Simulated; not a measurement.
# Al₀.₃₈₉In₀.₆₁₁N: bonds in an alloy

A wurtzite-type alloy, Al₀.₃₈₉In₀.₆₁₁N, in a cell of 72 atoms. Calculated with the PBE functional (a plane-wave cutoff of 420 eV and 2 × 2 × 2 k-points). The mixed sites were filled at random, and cell and atoms were relaxed.

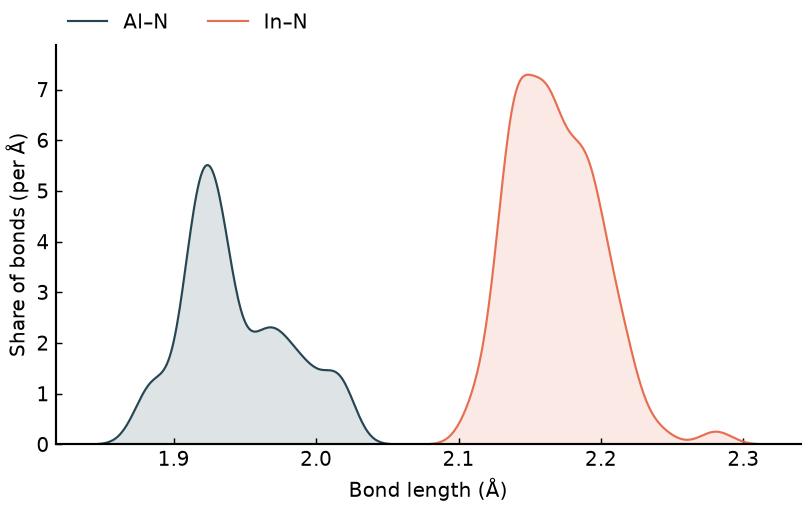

Al–N bonds average 1.943 Å and In–N bonds 2.168 Å. That is a difference of 0.22 Å between atoms that share one kind of site, so the atoms round them have to move. The mean over all bonds is 2.081 Å. The curves are smoothed by 0.011 Å.

Cost of the run (cell relaxation, PBE, Al7In11N18, 72 atoms, k-mesh 2×2×2, cutoff 420 eV): 6.4 min of wall time on 4 threads of Arm Neoverse V1, shared host.
